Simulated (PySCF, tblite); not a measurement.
# C₂H₃F₃: metal-cation adducts, part 3 of 3

tblite 0.8.0 and PySCF 2.14.0. Atoms count from 0.

## 18. Single point (C2H3F3Na+): wB97X-D3(BJ)/def2-TZVP

Geometry: PBE0-D3(BJ)/def2-SVP.

The job: settings as JSON, then the geometry in Å.

```
{"job": {"kind": "sp", "xc": "wB97X", "basis": "def2-TZVP", "d3": "d3bj", "grid": 2}, "charge": 1, "multiplicity": 1}
C      0.041491    -0.012311     0.829121
C      0.129492    -0.141690    -0.646116
F      1.369464    -0.555174    -1.069756
F     -0.149495     0.952772    -1.312745
F     -0.688819    -1.125619    -1.144652
H      0.291336    -0.965980     1.309928
H     -0.980437     0.282666     1.100785
H      0.742735     0.764472     1.160827
Na     0.770829    -2.148841    -2.670443
```

What it wrote:

```text
coarse grid: 8920 points
cycle   1  E = -539.7420113699  dE =  1.034e+00  |g| = 9.636e-01  |ddm| = 2.126e+00
cycle   2  E = -539.7442241805  dE = -2.213e-03  |g| = 1.069e+00  |ddm| = 8.917e-01
cycle   3  E = -539.9054603346  dE = -1.612e-01  |g| = 5.502e-02  |ddm| = 3.963e-01
cycle   4  E = -539.9059661696  dE = -5.058e-04  |g| = 2.187e-02  |ddm| = 4.857e-02
cycle   5  E = -539.9060578018  dE = -9.163e-05  |g| = 3.047e-03  |ddm| = 2.168e-02
cycle   6  E = -539.9060608059  dE = -3.004e-06  |g| = 8.969e-04  |ddm| = 4.347e-03
final grid: 84664 points
cycle   7  E = -539.9145772624  dE = -1.609e-04  |g| = 8.349e-03  |ddm| = 2.609e-02
cycle   8  E = -539.9145793464  dE = -2.084e-06  |g| = 7.237e-03  |ddm| = 6.332e-03
cycle   9  E = -539.9145855962  dE = -6.250e-06  |g| = 7.834e-04  |ddm| = 2.678e-03
cycle  10  E = -539.9145856878  dE = -9.165e-08  |g| = 2.659e-04  |ddm| = 5.304e-04
cycle  11  E = -539.9145857022  dE = -1.432e-08  |g| = 3.241e-05  |ddm| = 1.885e-04
cycle  12  E = -539.9145857025  dE = -2.918e-10  |g| = 2.273e-05  |ddm| = 4.396e-05
converged SCF energy = -539.9145857025
```

It took 8.3 s on 1 thread of Arm Neoverse V1, shared host; peak memory 0.87 GiB.

## 19. Metal-cation adducts: wB97X-D3(BJ)/def2-TZVP

This step combines the energies above: geometries from PBE0-D3(BJ)/def2-SVP, zero-point and thermal terms from GFN2-xTB.

The job: settings as JSON, then the geometry in Å.

```
{"job": {"kind": "mc", "partners": ["Au+", "K+", "Na+"], "geom": {"xc": "PBE0", "basis": "def2-SVP", "d3": "d3bj", "grid": 1}, "level": {"xc": "wB97X", "basis": "def2-TZVP", "d3": "d3bj"}}, "charge": 0, "multiplicity": 1}
C      0.357615     0.454410     0.546649
C     -0.310235    -0.395513    -0.492057
F      0.555847    -1.233840    -1.074335
F     -0.855227     0.348815    -1.460713
F     -1.288982    -1.138776     0.035937
H      0.801852    -0.188834     1.316640
H     -0.383524     1.118886     1.008359
H      1.145332     1.056431     0.076434
```

Output (the driver's rows laid out field by field):

```text
metal-cation adducts, wB97X-D3(BJ)/def2-TZVP // PBE0-D3(BJ)/def2-SVP

row 1
  formula                 C2H3AuF3
  charge                  1
  multiplicity            1
  smiles                  CC(F)(F)F.[Au+]
  kept                    yes
  pieces                  2
  point_group             C1
  partner                 Au+
  start_atom              2
  nearest                 2 F 2.28
  parent_bonds_kept       yes
  faults                  thermal_terms_from_another_structure
  electronic              92.93
  enthalpy                94.83
  free_energy             69.33

row 2
  formula                 C2H3F3K
  charge                  1
  multiplicity            1
  smiles                  CC(F)(F)F.[K+]
  kept                    yes
  pieces                  1
  point_group             C3v
  partner                 K+
  start_atom              2
  bound_to                1 C 3.145; 2 F 2.89; 3 F 2.883; 4 F 2.876
  nearest                 4 F 2.876
  parent_bonds_kept       yes
  faults                  thermal_terms_from_another_structure
  electronic              63.65
  enthalpy                63.83
  free_energy             36.18

row 3
  formula                 C2H3F3Na
  charge                  1
  multiplicity            1
  smiles                  CC(F)(F)F.[Na+]
  kept                    yes
  pieces                  1
  point_group             Cs
  partner                 Na+
  start_atom              2
  bound_to                2 F 2.337; 4 F 2.346
  nearest                 2 F 2.337
  parent_bonds_kept       yes
  faults                  thermal_terms_from_another_structure
  electronic              81.12
  enthalpy                81.57
  free_energy             55.84
  partner_charge          0.938
```

Run time: 4.1 min. Hardware: 1 thread of Arm Neoverse V1, shared host.

Some single points behind these values are not shown above.

Energy given off on binding (kJ/mol, gas phase, 298 K for the thermal columns):

```
partner  nearest atom  electronic  enthalpy  free energy
    Au+    F2, 2.28 Å        92.9      94.8         69.3
     K+    F4, 2.88 Å        63.6      63.8         36.2
    Na+    F2, 2.34 Å        81.1      81.6         55.8
```

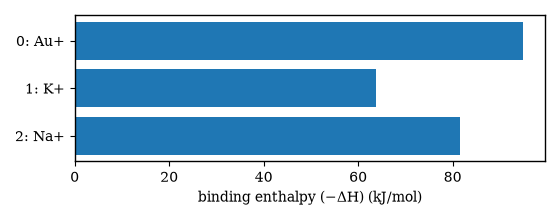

Energy given off on binding, as enthalpies.

The driver flags rows whose values are rough: thermal terms taken from another structure (Au+, K+, Na+).

## 20. Single point (C₂H₃F₃): OPBE/6-31G

Geometry: PBE0-D3(BJ)/def2-SVP.

The job: settings as JSON, then the geometry in Å.

```
{"job": {"kind": "sp", "xc": "OPBE", "basis": "6-31G", "grid": 2}, "charge": 0, "multiplicity": 1}
C      0.357615     0.454410     0.546649
C     -0.310235    -0.395513    -0.492057
F      0.555847    -1.233840    -1.074335
F     -0.855227     0.348815    -1.460713
F     -1.288982    -1.138776     0.035937
H      0.801852    -0.188834     1.316640
H     -0.383524     1.118886     1.008359
H      1.145332     1.056431     0.076434
```

What it wrote:

```text
coarse grid: 7296 points
cycle   1  E = -377.1032010527  dE =  7.551e-01  |g| = 9.204e-01  |ddm| = 2.576e+00
cycle   2  E = -376.7845174018  dE =  3.187e-01  |g| = 1.644e+00  |ddm| = 1.886e+00
cycle   3  E = -377.2657721842  dE = -4.813e-01  |g| = 9.437e-02  |ddm| = 1.193e+00
cycle   4  E = -377.2678271830  dE = -2.055e-03  |g| = 3.526e-02  |ddm| = 1.143e-01
cycle   5  E = -377.2681018899  dE = -2.747e-04  |g| = 7.438e-03  |ddm| = 3.094e-02
cycle   6  E = -377.2681153968  dE = -1.351e-05  |g| = 7.673e-04  |ddm| = 8.632e-03
cycle   7  E = -377.2681155623  dE = -1.656e-07  |g| = 2.055e-04  |ddm| = 1.543e-03
final grid: 73344 points
cycle   8  E = -377.2757817844  dE = -5.832e-05  |g| = 1.003e-02  |ddm| = 2.512e-02
cycle   9  E = -377.2757742253  dE =  7.559e-06  |g| = 1.207e-02  |ddm| = 1.726e-02
cycle  10  E = -377.2757991015  dE = -2.488e-05  |g| = 1.645e-03  |ddm| = 9.471e-03
cycle  11  E = -377.2757996987  dE = -5.973e-07  |g| = 2.422e-04  |ddm| = 1.500e-03
cycle  12  E = -377.2757997111  dE = -1.234e-08  |g| = 8.752e-05  |ddm| = 2.600e-04
cycle  13  E = -377.2757997128  dE = -1.779e-09  |g| = 1.409e-05  |ddm| = 9.994e-05
converged SCF energy = -377.2757997128
```

Wall time 2.6 s (1 thread of Arm Neoverse V1, shared host).

## 21. Single point (C₂H₃AuF₃+): OPBE/6-31G

Geometry: PBE0-D3(BJ)/def2-SVP.

The job: settings as JSON, then the geometry in Å.

```
{"job": {"kind": "sp", "xc": "OPBE", "basis": "6-31G", "grid": 2}, "charge": 1, "multiplicity": 1}
C      0.389561     0.472683     0.620704
C     -0.120371    -0.319666    -0.525653
F      0.945163    -1.044180    -1.128105
F     -0.643011     0.379217    -1.503822
F     -0.980235    -1.284740    -0.196190
H      0.844294    -0.193224     1.364250
H     -0.456592     1.006455     1.074648
H      1.128237     1.200857     0.262807
Au     0.291267    -2.925000    -2.239139
```

What it wrote:

```text
KeyError: 'Element au (Z=79) not found in basis 6-31G version 1'
```

Hardware: 1 thread of Arm Neoverse V1, shared host.

Why it failed: The basis 6-31G has no functions for an element of the molecule, so the input was refused before any integral. Cure: choose a basis that covers all elements.

## 22. Single point (C2H3F3K+): OPBE/6-31G

Geometry: PBE0-D3(BJ)/def2-SVP.

The job: settings as JSON, then the geometry in Å.

```
{"job": {"kind": "sp", "xc": "OPBE", "basis": "6-31G", "grid": 2}, "charge": 1, "multiplicity": 1}
C      0.027529     0.541137     0.532739
C      0.221397    -0.540867    -0.462661
F      1.496670    -0.972841    -0.553735
F     -0.119676    -0.184967    -1.719317
F     -0.503394    -1.649965    -0.204447
H      0.309413     0.174276     1.527639
H     -1.027420     0.843804     0.536280
H      0.656108     1.399133     0.263299
K      0.611162    -2.839899    -2.573483
```

What it wrote:

```text
coarse grid: 9704 points
cycle   1  E = -976.8562362383  dE =  9.121e-01  |g| = 8.859e-01  |ddm| = 2.644e+00
cycle   2  E = -976.5421725057  dE =  3.141e-01  |g| = 1.614e+00  |ddm| = 1.827e+00
cycle   3  E = -977.0097840904  dE = -4.676e-01  |g| = 8.946e-02  |ddm| = 1.145e+00
cycle   4  E = -977.0115807638  dE = -1.797e-03  |g| = 3.692e-02  |ddm| = 1.134e-01
cycle   5  E = -977.0118921740  dE = -3.114e-04  |g| = 5.004e-03  |ddm| = 2.983e-02
cycle   6  E = -977.0118981448  dE = -5.971e-06  |g| = 1.044e-03  |ddm| = 5.717e-03
final grid: 86024 points
cycle   7  E = -977.0147806181  dE = -7.532e-05  |g| = 9.695e-03  |ddm| = 3.053e-02
cycle   8  E = -977.0147745299  dE =  6.088e-06  |g| = 1.134e-02  |ddm| = 1.575e-02
cycle   9  E = -977.0147981351  dE = -2.361e-05  |g| = 1.463e-03  |ddm| = 8.587e-03
cycle  10  E = -977.0147985860  dE = -4.509e-07  |g| = 2.911e-04  |ddm| = 1.372e-03
cycle  11  E = -977.0147986045  dE = -1.847e-08  |g| = 8.595e-05  |ddm| = 2.986e-04
cycle  12  E = -977.0147986061  dE = -1.619e-09  |g| = 1.852e-05  |ddm| = 9.728e-05
converged SCF energy = -977.0147986061
```

It took 5.9 s on 1 thread of Arm Neoverse V1, shared host.

## 23. Single point (K+): OPBE/6-31G

Geometry: atom.

The job: settings as JSON, then the geometry in Å.

```
{"job": {"kind": "sp", "xc": "OPBE", "basis": "6-31G", "grid": 2}, "charge": 1, "multiplicity": 1}
K      0.000000     0.000000     0.000000
```

What it wrote:

```text
coarse grid: 2416 points
cycle   1  E = -599.7198120266  dE =  1.221e-01  |g| = 1.147e-02  |ddm| = 6.503e-01
cycle   2  E = -599.7198806017  dE = -6.858e-05  |g| = 1.165e-03  |ddm| = 3.288e-02
cycle   3  E = -599.7198812470  dE = -6.454e-07  |g| = 8.565e-07  |ddm| = 3.325e-03
final grid: 12680 points
cycle   4  E = -599.7157441273  dE = -2.327e-07  |g| = 6.240e-05  |ddm| = 1.903e-03
cycle   5  E = -599.7157441291  dE = -1.801e-09  |g| = 6.095e-06  |ddm| = 1.930e-04
converged SCF energy = -599.7157441291
```

Wall time 0.12 s (1 thread of Arm Neoverse V1, shared host).

## 24. Single point (C2H3F3Na+): OPBE/6-31G

Geometry: PBE0-D3(BJ)/def2-SVP.

The job: settings as JSON, then the geometry in Å.

```
{"job": {"kind": "sp", "xc": "OPBE", "basis": "6-31G", "grid": 2}, "charge": 1, "multiplicity": 1}
C      0.041491    -0.012311     0.829121
C      0.129492    -0.141690    -0.646116
F      1.369464    -0.555174    -1.069756
F     -0.149495     0.952772    -1.312745
F     -0.688819    -1.125619    -1.144652
H      0.291336    -0.965980     1.309928
H     -0.980437     0.282666     1.100785
H      0.742735     0.764472     1.160827
Na     0.770829    -2.148841    -2.670443
```

What it wrote:

```text
coarse grid: 8920 points
cycle   1  E = -539.1881542498  dE =  9.672e-01  |g| = 8.884e-01  |ddm| = 2.597e+00
cycle   2  E = -538.8680346481  dE =  3.201e-01  |g| = 1.624e+00  |ddm| = 1.806e+00
cycle   3  E = -539.3437651381  dE = -4.757e-01  |g| = 9.182e-02  |ddm| = 1.138e+00
cycle   4  E = -539.3456143882  dE = -1.849e-03  |g| = 3.930e-02  |ddm| = 1.158e-01
cycle   5  E = -539.3459548598  dE = -3.405e-04  |g| = 7.642e-03  |ddm| = 3.313e-02
cycle   6  E = -539.3459651277  dE = -1.027e-05  |g| = 3.416e-03  |ddm| = 8.391e-03
cycle   7  E = -539.3459670506  dE = -1.923e-06  |g| = 5.862e-04  |ddm| = 2.745e-03
final grid: 84664 points
cycle   8  E = -539.3366190032  dE = -9.193e-05  |g| = 1.199e-02  |ddm| = 3.026e-02
cycle   9  E = -539.3366063632  dE =  1.264e-05  |g| = 1.490e-02  |ddm| = 1.871e-02
cycle  10  E = -539.3366433442  dE = -3.698e-05  |g| = 2.020e-03  |ddm| = 1.071e-02
cycle  11  E = -539.3366442508  dE = -9.066e-07  |g| = 2.598e-04  |ddm| = 1.823e-03
cycle  12  E = -539.3366442673  dE = -1.651e-08  |g| = 8.053e-05  |ddm| = 2.855e-04
cycle  13  E = -539.3366442688  dE = -1.578e-09  |g| = 1.195e-05  |ddm| = 9.596e-05
converged SCF energy = -539.3366442688
```

Run time: 4.5 s. Hardware: 1 thread of Arm Neoverse V1, shared host.

## 25. Metal-cation adducts: OPBE/6-31G

This step combines the energies above: geometries from PBE0-D3(BJ)/def2-SVP, zero-point and thermal terms from GFN2-xTB.

The job: settings as JSON, then the geometry in Å.

```
{"job": {"kind": "mc", "partners": ["Au+", "K+", "Na+"], "geom": {"xc": "PBE0", "basis": "def2-SVP", "d3": "d3bj", "grid": 1}, "level": {"xc": "OPBE", "basis": "6-31G"}}, "charge": 0, "multiplicity": 1}
C      0.357615     0.454410     0.546649
C     -0.310235    -0.395513    -0.492057
F      0.555847    -1.233840    -1.074335
F     -0.855227     0.348815    -1.460713
F     -1.288982    -1.138776     0.035937
H      0.801852    -0.188834     1.316640
H     -0.383524     1.118886     1.008359
H      1.145332     1.056431     0.076434
```

Output (the driver's rows laid out field by field):

```text
metal-cation adducts, OPBE/6-31G // PBE0-D3(BJ)/def2-SVP

row 1
  formula                 C2H3AuF3
  charge                  1
  multiplicity            1
  smiles                  CC(F)(F)F.[Au+]
  kept                    yes
  pieces                  2
  point_group             C1
  partner                 Au+
  start_atom              2
  nearest                 2 F 2.28
  parent_bonds_kept       yes
  faults                  thermal_terms_from_another_structure

row 2
  formula                 C2H3F3K
  charge                  1
  multiplicity            1
  smiles                  CC(F)(F)F.[K+]
  kept                    yes
  pieces                  1
  point_group             C3v
  partner                 K+
  start_atom              2
  bound_to                1 C 3.145; 2 F 2.89; 3 F 2.883; 4 F 2.876
  nearest                 4 F 2.876
  parent_bonds_kept       yes
  faults                  thermal_terms_from_another_structure
  electronic              61.06
  enthalpy                61.23
  free_energy             33.58

row 3
  formula                 C2H3F3Na
  charge                  1
  multiplicity            1
  smiles                  CC(F)(F)F.[Na+]
  kept                    yes
  pieces                  1
  point_group             Cs
  partner                 Na+
  start_atom              2
  bound_to                2 F 2.337; 4 F 2.346
  nearest                 2 F 2.337
  parent_bonds_kept       yes
  faults                  thermal_terms_from_another_structure
  electronic              81.09
  enthalpy                81.54
  free_energy             55.81
  partner_charge          0.935
```

Wall time 13 s (1 thread of Arm Neoverse V1, shared host).

Some single points behind these values are not shown above.

Warnings kept with the result: an SCF of a piece did not converge or was refused.

Energy given off on binding (kJ/mol, gas phase, 298 K for the thermal columns):

```csv
partner,nearest atom,electronic,enthalpy,free energy
Au+,"F2, 2.28 Å",–,–,–
K+,"F4, 2.88 Å",61.1,61.2,33.6
Na+,"F2, 2.34 Å",81.1,81.5,55.8
```

The driver flags rows whose values are rough: thermal terms taken from another structure (Au+, K+, Na+).

## 26. Results

What follows sums up all 3 parts.

| quantity | value |
| --- | --- |
| strongest single infrared mode (GFN2-xTB) | 1141 cm⁻¹, 284 km/mol |
| zero-point energy (GFN2-xTB) | 31.3 kcal/mol |
| point group | C3v |
| rotational constants (main isotopes) | 5.53, 5.22, 5.22 GHz |
| binding enthalpy (−ΔH), Au+ (wB97X-D3(BJ)/def2-TZVP) | 94.8 kJ/mol |
| binding enthalpy (−ΔH), K+ (wB97X-D3(BJ)/def2-TZVP) | 63.8 kJ/mol |
| binding enthalpy (−ΔH), Na+ (wB97X-D3(BJ)/def2-TZVP) | 81.6 kJ/mol |
| binding enthalpy (−ΔH), Au+ (OPBE/6-31G) | – kJ/mol |
| binding enthalpy (−ΔH), K+ (OPBE/6-31G) | 61.2 kJ/mol |
| runs | 1 failed, 0 ended on unsound input |

**Reading.** No mode is imaginary among the 18: a minimum at this level. Unscaled tight-binding wavenumbers are off by several per cent, some by more. Its intensities can rank the bands wrongly. Relaxing lowered the energy by 0.015 eV in 5 steps; the close pair that moved most is C0–H7, from 1.087 to 1.097 Å (PBE0/def2-SVP). Steps that list no spin-orbit terms leave them out, which matters at and beside the heavy atoms. At wB97X-D3(BJ)/def2-TZVP the binding enthalpy (−ΔH) runs from 63.8 kJ/mol (K+) to 94.8 kJ/mol (Au+). The driver flags rows whose values are rough: thermal terms taken from another structure (Au+, K+, Na+). At OPBE/6-31G the binding enthalpy (−ΔH) runs from 61.2 kJ/mol (K+) to 81.5 kJ/mol (Na+).
